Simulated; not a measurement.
Geometry relaxation of CH5ClGaN (part 3 of 3)

The same run, continued: CH5ClGaN; RKS PBE0-D4/def2-TZVP. The geometry is a transition state displaced along its imaginary mode. The reaction was set up to form N2–H4 and to break Ga1–N2 and C3–H4 (atoms counted from 1 in the order of the input); sticks are drawn by distance alone.

Geometry of the input (Å):
```
Ga -0.3231  0.6835  0.6846
N  1.2921  -0.1570  0.0629
C  -1.1687  -0.3695  -0.6778
H  -0.0129  -0.7352  -0.6254
Cl -0.2443  1.6874  2.5574
H  1.9978  0.3237  -0.4970
H  1.7671  -0.8044  0.6761
H  -1.1313  0.1345  -1.6365
H  -2.1765  -0.7630  -0.5444
```

## Trajectory as extended XYZ, continued
```
9
Properties=species:S:1:pos:R:3:forces:R:3 step=25 energy=-67499.25111
Ga    0.0311    0.2515    0.4984   -0.0004  -0.0033   0.0016
N     1.8190    0.0238    0.4054    0.0005  -0.0042  -0.0081
C    -1.3089   -0.2984   -0.8030   -0.0003   0.0271   0.0016
H    -0.9450   -1.1243   -1.4163   -0.0190   0.0170   0.0036
Cl   -0.5709    1.2739    2.3026    0.0022   0.0003  -0.0051
H     2.2972   -0.4231   -0.3572   -0.0044  -0.0014   0.0003
H     2.4479    0.3521    1.1175    0.0004   0.0050   0.0101
H    -1.5470    0.5444   -1.4572   -0.0007  -0.0395   0.0179
H    -2.2233   -0.6000   -0.2902    0.0217  -0.0009  -0.0218
9
Properties=species:S:1:pos:R:3:forces:R:3 step=26 energy=-67499.24807 accepted=F
Ga    0.0337    0.2633    0.4900    0.0082   0.0071   0.0141
N     1.8184    0.0006    0.4190    0.0022  -0.0205  -0.0381
C    -1.3080   -0.2980   -0.8055   -0.1571   0.0212  -0.1205
H    -0.9016   -1.0509   -1.4938   -0.1361   0.1771   0.1474
Cl   -0.5666    1.3487    2.2594    0.0089  -0.0126  -0.0232
H     2.2941   -0.4756   -0.3283   -0.0225   0.0153   0.0245
H     2.4493    0.3408    1.1237   -0.0015   0.0065   0.0164
H    -1.6377    0.5787   -1.3856    0.0770  -0.2847   0.1512
H    -2.1813   -0.7078   -0.2789    0.2210   0.0905  -0.1718
9
Properties=species:S:1:pos:R:3:forces:R:3 step=27 energy=-67499.25114
Ga    0.0349    0.2497    0.4946    0.0126   0.0327   0.0187
N     1.8220    0.0197    0.4077   -0.0105   0.0168   0.0344
C    -1.3071   -0.2946   -0.8007   -0.0620  -0.0649  -0.0757
H    -0.9450   -1.1090   -1.4305    0.0070   0.0180   0.0110
Cl   -0.5707    1.2848    2.2895    0.0030   0.0044   0.0117
H     2.3016   -0.4319   -0.3503    0.0228  -0.0144  -0.0177
H     2.4463    0.3517    1.1227   -0.0004  -0.0097  -0.0138
H    -1.5683    0.5477   -1.4454    0.0139   0.0072   0.0225
H    -2.2136   -0.6181   -0.2876    0.0136   0.0101   0.0089
9
Properties=species:S:1:pos:R:3:forces:R:3 step=28 energy=-67499.25172
Ga    0.0347    0.2567    0.4917   -0.0046  -0.0205  -0.0296
N     1.8211    0.0149    0.4089    0.0131   0.0095   0.0199
C    -1.3094   -0.2970   -0.8037    0.0030   0.0042   0.0031
H    -0.9356   -1.0914   -1.4505    0.0047   0.0030   0.0015
Cl   -0.5668    1.3035    2.2808    0.0014   0.0078   0.0083
H     2.3062   -0.4447   -0.3417   -0.0178  -0.0015  -0.0032
H     2.4433    0.3472    1.1256    0.0028  -0.0010  -0.0018
H    -1.5900    0.5552   -1.4262   -0.0037  -0.0001   0.0026
H    -2.2033   -0.6446   -0.2849    0.0012  -0.0013  -0.0008
9
Properties=species:S:1:pos:R:3:forces:R:3 step=29 energy=-67499.25206
Ga    0.0346    0.2606    0.4867    0.0046  -0.0138  -0.0180
N     1.8200    0.0069    0.4149    0.0182  -0.0007   0.0015
C    -1.3105   -0.2971   -0.8062   -0.0233   0.0108  -0.0100
H    -0.9209   -1.0608   -1.4821   -0.0183   0.0318   0.0266
Cl   -0.5565    1.3324    2.2652   -0.0071   0.0044  -0.0002
H     2.3061   -0.4666   -0.3268   -0.0224   0.0054   0.0046
H     2.4407    0.3460    1.1296   -0.0001  -0.0030  -0.0009
H    -1.6273    0.5663   -1.3977    0.0097  -0.0471   0.0277
H    -2.1861   -0.6877   -0.2836    0.0387   0.0122  -0.0311
9
Properties=species:S:1:pos:R:3:forces:R:3 step=30 energy=-67499.25229
Ga    0.0365    0.2645    0.4850   -0.0041  -0.0054  -0.0080
N     1.8210    0.0044    0.4153    0.0092   0.0017   0.0097
C    -1.3095   -0.2963   -0.8049   -0.0317   0.0028  -0.0316
H    -0.9113   -1.0419   -1.4964   -0.0277   0.0391   0.0332
Cl   -0.5614    1.3512    2.2529    0.0046  -0.0024  -0.0048
H     2.3041   -0.4764   -0.3236   -0.0189   0.0032   0.0068
H     2.4422    0.3356    1.1333    0.0025  -0.0001  -0.0052
H    -1.6477    0.5709   -1.3796    0.0152  -0.0592   0.0353
H    -2.1738   -0.7120   -0.2818    0.0508   0.0203  -0.0354
9
Properties=species:S:1:pos:R:3:forces:R:3 step=31 energy=-67499.25259
Ga    0.0372    0.2693    0.4826   -0.0028   0.0008   0.0116
N     1.8204    0.0004    0.4186    0.0046   0.0003   0.0024
C    -1.3081   -0.2945   -0.8055   -0.0435  -0.0106  -0.0449
H    -0.9014   -1.0182   -1.5152   -0.0247   0.0384   0.0355
Cl   -0.5604    1.3674    2.2442    0.0058  -0.0014  -0.0120
H     2.2979   -0.4985   -0.3119   -0.0078   0.0102   0.0073
H     2.4445    0.3387    1.1307   -0.0001  -0.0078  -0.0054
H    -1.6720    0.5751   -1.3603    0.0194  -0.0540   0.0367
H    -2.1581   -0.7399   -0.2832    0.0491   0.0239  -0.0313
9
Properties=species:S:1:pos:R:3:forces:R:3 step=32 energy=-67499.25281
Ga    0.0363    0.2704    0.4833    0.0049   0.0299   0.0031
N     1.8187   -0.0046    0.4231    0.0067  -0.0166  -0.0124
C    -1.3071   -0.2951   -0.8061   -0.0484  -0.0169  -0.0389
H    -0.8898   -0.9883   -1.5399   -0.0249   0.0379   0.0426
Cl   -0.5543    1.4003    2.2271   -0.0008  -0.0134  -0.0098
H     2.2922   -0.5081   -0.3070   -0.0048   0.0084   0.0217
H     2.4443    0.3247    1.1382   -0.0032  -0.0016  -0.0091
H    -1.7020    0.5787   -1.3320    0.0234  -0.0538   0.0385
H    -2.1382   -0.7783   -0.2866    0.0471   0.0262  -0.0357
9
Properties=species:S:1:pos:R:3:forces:R:3 step=33 energy=-67499.25307
Ga    0.0378    0.2783    0.4794   -0.0016  -0.0009   0.0076
N     1.8185   -0.0090    0.4253    0.0046  -0.0100  -0.0115
C    -1.3066   -0.2941   -0.8065   -0.0356  -0.0026  -0.0330
H    -0.8843   -0.9726   -1.5506   -0.0225   0.0329   0.0356
Cl   -0.5563    1.4096    2.2207    0.0028  -0.0033  -0.0092
H     2.2901   -0.5211   -0.3001   -0.0053   0.0111   0.0156
H     2.4457    0.3241    1.1371   -0.0029  -0.0014  -0.0045
H    -1.7183    0.5799   -1.3187    0.0180  -0.0503   0.0278
H    -2.1264   -0.7953   -0.2866    0.0426   0.0246  -0.0284
9
Properties=species:S:1:pos:R:3:forces:R:3 step=34 energy=-67499.25324
Ga    0.0384    0.2805    0.4781   -0.0015  -0.0083  -0.0027
N     1.8181   -0.0143    0.4281    0.0002  -0.0031  -0.0047
C    -1.3066   -0.2934   -0.8068   -0.0207   0.0033  -0.0196
H    -0.8811   -0.9593   -1.5595   -0.0155   0.0199   0.0218
Cl   -0.5561    1.4191    2.2136    0.0023   0.0025  -0.0011
H     2.2899   -0.5283   -0.2954   -0.0040   0.0059   0.0056
H     2.4460    0.3239    1.1367   -0.0021  -0.0007   0.0004
H    -1.7310    0.5806   -1.3070    0.0131  -0.0347   0.0183
H    -2.1174   -0.8089   -0.2879    0.0281   0.0153  -0.0181
9
Properties=species:S:1:pos:R:3:forces:R:3 step=35 energy=-67499.25341
Ga    0.0387    0.2835    0.4756    0.0040  -0.0111  -0.0088
N     1.8170   -0.0208    0.4321   -0.0032   0.0029   0.0028
C    -1.3068   -0.2929   -0.8076   -0.0073   0.0087  -0.0031
H    -0.8769   -0.9397   -1.5733   -0.0058   0.0059   0.0061
Cl   -0.5522    1.4354    2.2028   -0.0016   0.0055   0.0054
H     2.2899   -0.5357   -0.2897   -0.0014  -0.0032  -0.0053
H     2.4445    0.3196    1.1400   -0.0017   0.0023   0.0033
H    -1.7507    0.5807   -1.2897    0.0058  -0.0156   0.0067
H    -2.1034   -0.8302   -0.2901    0.0112   0.0047  -0.0071
9
Properties=species:S:1:pos:R:3:forces:R:3 step=36 energy=-67499.25348
Ga    0.0391    0.2854    0.4739    0.0054  -0.0023  -0.0067
N     1.8163   -0.0258    0.4351   -0.0019   0.0034   0.0046
C    -1.3066   -0.2921   -0.8082   -0.0088  -0.0026  -0.0039
H    -0.8727   -0.9207   -1.5869   -0.0080   0.0088   0.0103
Cl   -0.5496    1.4508    2.1932   -0.0011   0.0018   0.0028
H     2.2888   -0.5454   -0.2835   -0.0011  -0.0043  -0.0060
H     2.4437    0.3170    1.1419   -0.0017   0.0015   0.0031
H    -1.7689    0.5811   -1.2729    0.0058  -0.0124   0.0056
H    -2.0901   -0.8505   -0.2925    0.0113   0.0061  -0.0096
9
Properties=species:S:1:pos:R:3:forces:R:3 step=37 energy=-67499.25352
Ga    0.0397    0.2873    0.4716    0.0031   0.0091   0.0026
N     1.8159   -0.0282    0.4365    0.0048  -0.0008   0.0022
C    -1.3066   -0.2915   -0.8086    0.0090   0.0005   0.0108
H    -0.8703   -0.9036   -1.5978    0.0074  -0.0091  -0.0121
Cl   -0.5468    1.4643    2.1847    0.0008  -0.0049  -0.0043
H     2.2882   -0.5538   -0.2781   -0.0034  -0.0005   0.0010
H     2.4421    0.3132    1.1452   -0.0013   0.0002  -0.0011
H    -1.7846    0.5799   -1.2580   -0.0073   0.0155  -0.0063
H    -2.0773   -0.8677   -0.2953   -0.0132  -0.0100   0.0072
9
Properties=species:S:1:pos:R:3:forces:R:3 step=38 energy=-67499.25354
Ga    0.0407    0.2913    0.4684    0.0011   0.0073   0.0082
N     1.8154   -0.0327    0.4394    0.0067  -0.0014   0.0000
C    -1.3065   -0.2906   -0.8092   -0.0188  -0.0019  -0.0069
H    -0.8664   -0.8832   -1.6121   -0.0056   0.0065   0.0066
Cl   -0.5441    1.4794    2.1746    0.0015  -0.0047  -0.0062
H     2.2871   -0.5652   -0.2706   -0.0044   0.0019   0.0028
H     2.4413    0.3104    1.1475   -0.0010  -0.0006  -0.0018
H    -1.8047    0.5800   -1.2404    0.0093  -0.0171   0.0075
H    -2.0627   -0.8894   -0.2976    0.0111   0.0100  -0.0102
9
Properties=species:S:1:pos:R:3:forces:R:3 step=39 energy=-67499.25354
Ga    0.0409    0.2922    0.4681   -0.0011  -0.0054   0.0070
N     1.8157   -0.0316    0.4388    0.0030   0.0014   0.0001
C    -1.3066   -0.2905   -0.8091    0.0061  -0.0047  -0.0019
H    -0.8675   -0.8872   -1.6092   -0.0008   0.0015   0.0008
Cl   -0.5454    1.4743    2.1775    0.0009   0.0016  -0.0033
H     2.2867   -0.5656   -0.2704   -0.0017   0.0024  -0.0009
H     2.4422    0.3133    1.1455   -0.0004  -0.0017   0.0002
H    -1.8006    0.5796   -1.2441   -0.0043   0.0066  -0.0044
H    -2.0654   -0.8844   -0.2972   -0.0017  -0.0018   0.0025
9
Properties=species:S:1:pos:R:3:forces:R:3 step=40 energy=-67499.25355
Ga    0.0407    0.2902    0.4697   -0.0005   0.0004  -0.0029
N     1.8159   -0.0311    0.4385    0.0006   0.0007   0.0023
C    -1.3066   -0.2910   -0.8087    0.0050  -0.0037  -0.0010
H    -0.8678   -0.8892   -1.6078   -0.0005   0.0005   0.0010
Cl   -0.5457    1.4749    2.1769   -0.0001   0.0003   0.0020
H     2.2872   -0.5616   -0.2731   -0.0009  -0.0014  -0.0006
H     2.4421    0.3107    1.1469    0.0002   0.0005  -0.0007
H    -1.7983    0.5798   -1.2452   -0.0022   0.0046  -0.0018
H    -2.0674   -0.8828   -0.2972   -0.0015  -0.0019   0.0016
9
Properties=species:S:1:pos:R:3:forces:R:3 step=41 energy=-67499.25356
Ga    0.0409    0.2914    0.4687   -0.0006   0.0021   0.0009
N     1.8156   -0.0326    0.4394    0.0023  -0.0002   0.0006
C    -1.3066   -0.2907   -0.8090   -0.0024  -0.0015  -0.0016
H    -0.8666   -0.8822   -1.6125   -0.0009   0.0011   0.0013
Cl   -0.5445    1.4796    2.1741    0.0004  -0.0008  -0.0010
H     2.2865   -0.5664   -0.2700   -0.0015   0.0009   0.0008
H     2.4419    0.3110    1.1470    0.0001  -0.0009  -0.0008
H    -1.8048    0.5797   -1.2394    0.0013  -0.0021   0.0012
H    -2.0623   -0.8899   -0.2983    0.0015   0.0014  -0.0015
```

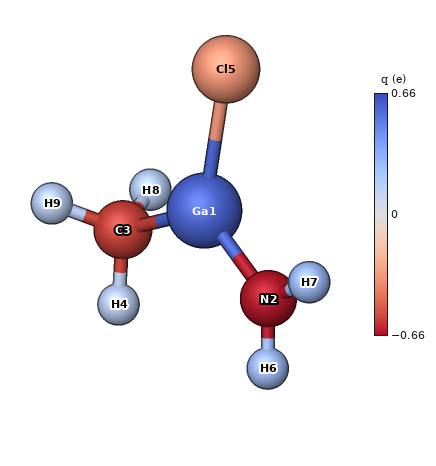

Mulliken charges, as the colour of each atom (ball-and-stick view, seen at a tilt; atoms are numbered from 1 in the order of the input). By element: Ga +0.57, N −0.63, C −0.56, H +0.15 to +0.25 and Cl −0.33 e.

## Results in brief

- outcome: converged
- total energy: −67499.2536 eV
- mean-field energy: −67499.0978 eV
- dispersion energy: −0.1558 eV
- SCF solution under orbital rotations: stable
- largest force (length of the vector) at the end: 0.003 eV/Å
- dipole moment: 2.90 D
- wall time: 3.1 min (CPU time 12 min)
- peak memory: 0.48 GiB

Hardware: 4 threads of Arm Neoverse N1. The host was shared, and the program was a development build.
